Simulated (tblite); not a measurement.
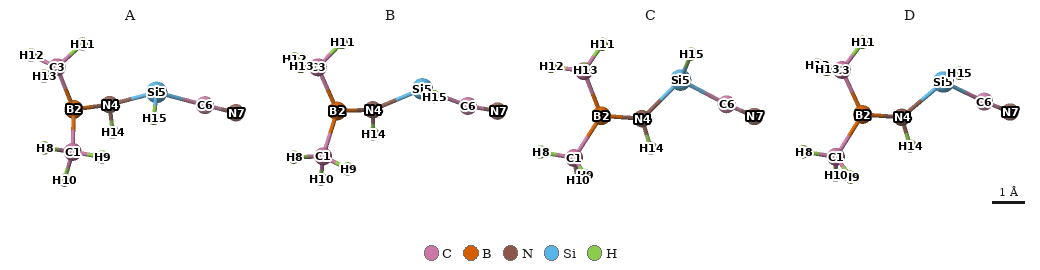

4 geometries from one relaxation of C$_{3}$H$_{8}$BN$_{2}$Si (multiplicity 2), in shuffled order. The picture is a ball-and-stick view, seen at a tilt.

These are results of GFN2-xTB geometry optimisation, gas phase in tblite 0.8.0, not measurements. 

Question: Order the frames from highest to lowest energy.

Answer: A, B, D, C. They are steps 0, 23, 35, 137, at +133.9 kJ/mol, +40.5 kJ/mol, +9.16 kJ/mol relative to the last. The atom that moves furthest after the best rigid fit is H15 (2.14 Å). Largest moves by element: H 2.14 Å, N 1.02 Å, C 0.68 Å, Si 0.55 Å, B 0.50 Å. Near-neighbour distances that change, for instance: B2–N4 1.533 → 1.409 Å, N4–Si5 1.805 → 1.733 Å, C1–H8 1.125 → 1.087 Å, C3–H13 1.120 → 1.090 Å. Among the angles between lasting bonds that change: B2–N4–Si5 105.3° → 130.6°, N4–Si5–H15 106.1° → 115.9°, B2–C1–H8 104.6° → 113.1°. After 137 geometry steps the energy has fallen by 133.9 kJ/mol. The run took 0.89 s on 1 thread of Arm Neoverse V1, on a shared host.
